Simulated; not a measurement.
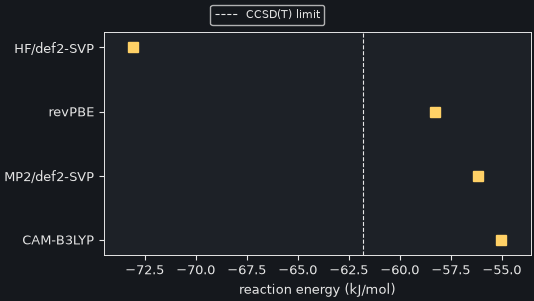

Electronic reaction energy of CH₄Cl₂OSn ([CH3][Sn]([OH])([Cl])[Cl]) + HCl (Cl) → CH₃Cl₃Sn ([CH3][Sn]([Cl])([Cl])[Cl]) + H₂O (O) (SMILES in brackets) at several levels (functionals in def2-TZVPP unless a basis is named), isolated molecules at PBE0-D4 triple-zeta geometries, minima by their frequencies, no zero-point or thermal terms. The line is frozen-core CCSD(T) at the basis limit (MP2 extrapolated from triple and quadruple zeta, plus CCSD(T) less MP2 in a smaller set). The distance of HF/def2-SVP and MP2/def2-SVP to the limit includes basis error. Core potentials past Kr. The limit lies 5.7 kJ/mol from CCSD(T)/def2-TZVPP, so the line itself is uncertain by a part of that.

What range do the values span, the line included?

From −73.1 kJ/mol (HF/def2-SVP) to −55.0 kJ/mol (CAM-B3LYP).

Give the values.

```tsv
level	kJ/mol	less CCSD(T) limit
HF/def2-SVP	−73.1	−11.2
revPBE	−58.3	3.5
MP2/def2-SVP	−56.2	5.6
CAM-B3LYP	−55.0	6.8
CCSD(T) limit	−61.8	0.0
```

Caveats: outer-core shells are correlated without core-valence functions, which makes the correlated values less sure; spin-orbit coupling is left out, and with Sn it can shift these values.
